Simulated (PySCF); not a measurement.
Excited-state calculation, with input and output: C7H9N

System: C7H9N.
Method: TDA KT2/def2-SVPD, vertical, gas phase, core orbitals frozen in the response (PySCF 2.14.0).

The geometry comes from this level: GFN2-xTB. It belongs to a series of runs on one base structure; here: KT2/def2-SVPD; 1 states, TDA.

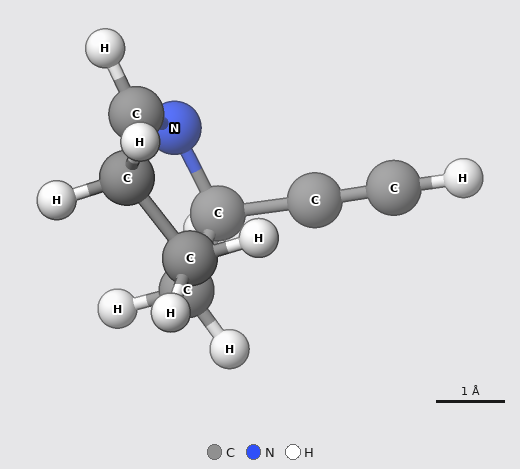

Fig. 1: The input geometry (ball-and-stick view, seen at a tilt). Bond lengths as drawn: C–C 1.20 to 1.54 Å, C–H 1.05 to 1.10 Å and C–N 1.25 to 1.45 Å.

The input
```
{"job": {"kind": "uv", "xc": "KT2", "basis": "def2-SVPD", "nstates": 1, "ntriplets": 0, "tda": true}, "charge": 0, "multiplicity": 1}
C      2.736854     1.102909     0.269115
C      1.830013     0.798191    -0.449378
C      0.681730     0.428947    -1.265205
C      0.253713    -1.018624    -0.971002
C     -0.411523    -1.068341     0.400791
C     -1.643429    -0.165709     0.385286
C     -1.348111     1.131038    -0.312976
N     -0.361318     1.409149    -1.034801
H      3.553237     1.365798     0.872824
H      0.970966     0.533858    -2.320550
H      1.125286    -1.673904    -1.005417
H     -0.455164    -1.342569    -1.737187
H      0.297049    -0.706755     1.149991
H     -0.688318    -2.092364     0.659713
H     -2.467143    -0.651545    -0.149478
H     -1.994370     0.042895     1.398515
H     -2.086471     1.919056    -0.194245
```

The first line tells a small driver script what to run in PySCF; the rest is the geometry in Å.

Run on 1 CPU thread, shared host.

Command:
```bash
OMP_NUM_THREADS=1 python <driver script> task.json out
```

Output
```
coarse grid: 14248 points
cycle   1  E = -332.2632210988  dE =  9.275e-01  |g| = 5.508e-01  |ddm| = 1.191e+01
cycle   2  E = -332.1578649432  dE =  1.054e-01  |g| = 8.418e-01  |ddm| = 5.267e+00
cycle   3  E = -332.3350705340  dE = -1.772e-01  |g| = 2.582e-01  |ddm| = 3.623e+00
cycle   4  E = -332.3493749886  dE = -1.430e-02  |g| = 8.446e-02  |ddm| = 6.842e-01
cycle   5  E = -332.3508925263  dE = -1.518e-03  |g| = 3.508e-02  |ddm| = 2.664e-01
cycle   6  E = -332.3511697085  dE = -2.772e-04  |g| = 1.465e-02  |ddm| = 7.382e-02
cycle   7  E = -332.3512216185  dE = -5.191e-05  |g| = 2.742e-03  |ddm| = 4.678e-02
cycle   8  E = -332.3512237300  dE = -2.111e-06  |g| = 5.120e-04  |ddm| = 7.461e-03
final grid: 137800 points
cycle   9  E = -332.3398494060  dE = -1.573e-04  |g| = 1.699e-02  |ddm| = 5.659e-01
cycle  10  E = -332.3397475497  dE =  1.019e-04  |g| = 2.554e-02  |ddm| = 1.205e-01
cycle  11  E = -332.3399088646  dE = -1.613e-04  |g| = 8.703e-03  |ddm| = 6.495e-02
cycle  12  E = -332.3399282263  dE = -1.936e-05  |g| = 1.917e-03  |ddm| = 1.482e-02
cycle  13  E = -332.3399291166  dE = -8.903e-07  |g| = 4.262e-04  |ddm| = 6.946e-03
cycle  14  E = -332.3399291552  dE = -3.855e-08  |g| = 2.266e-04  |ddm| = 1.613e-03
cycle  15  E = -332.3399291668  dE = -1.168e-08  |g| = 5.724e-05  |ddm| = 6.369e-04
cycle  16  E = -332.3399291677  dE = -8.307e-10  |g| = 8.648e-06  |ddm| = 2.065e-04
```

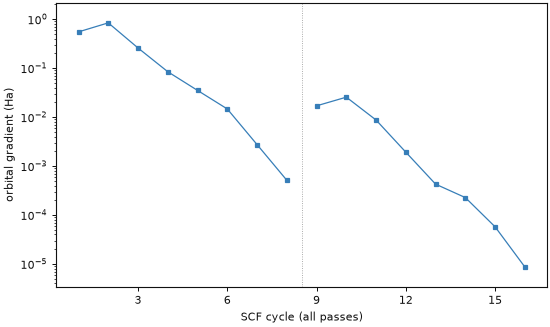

Fig. 2: Convergence of the self-consistent field: orbital gradient against the SCF cycle. The dotted line marks the change from a coarse to the final integration grid. The first 8 cycles use a coarse grid, the final grid takes over at cycle 9, and the field converges after 16 cycles in all.

```
converged SCF energy = -332.3399291677

Static polarisability (au): isotropic 87.412, principal 77.233 78.565 106.437

Singlet excitations
state   eV       nm        f      main configurations
  1   4.6344    267.5   0.00494   H->L 0.99
```

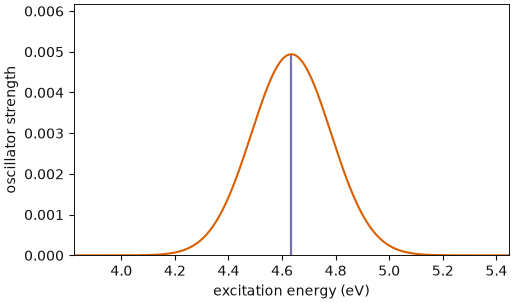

Fig. 3: Computed excitations as sticks (degenerate states added up, dark ones marked on the axis), with a Gaussian envelope of 0.35 eV full width at half maximum, scaled to the tallest. Of the 1 states the lowest lies at 4.63 eV (f = 0.005); the strongest line is at 4.63 eV, or 268 nm (f = 0.005).

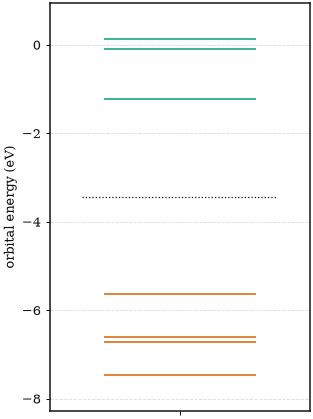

Fig. 4: Orbital energies near the frontier; the dotted line parts filled from empty levels, and levels within 0.02 eV of each other stand side by side. Highest filled −5.63 eV, lowest empty −1.23 eV, 4.40 eV apart.

Results in brief

- outcome: converged
- total energy: −332.339929 hartree
- HOMO: −5.63 eV
- LUMO: −1.23 eV
- dipole moment: 2.32 D
- mean polarisability: 87.41 a.u.
- lowest excitation: 4.63 eV
- wall time: 35 s
- peak memory: 0.75 GiB

Notes

Settings chosen away from the usual ones: KT2/def2-SVPD; 1 states, TDA.

Hardware: one thread of Arm Neoverse V2. The machine was shared with other jobs.
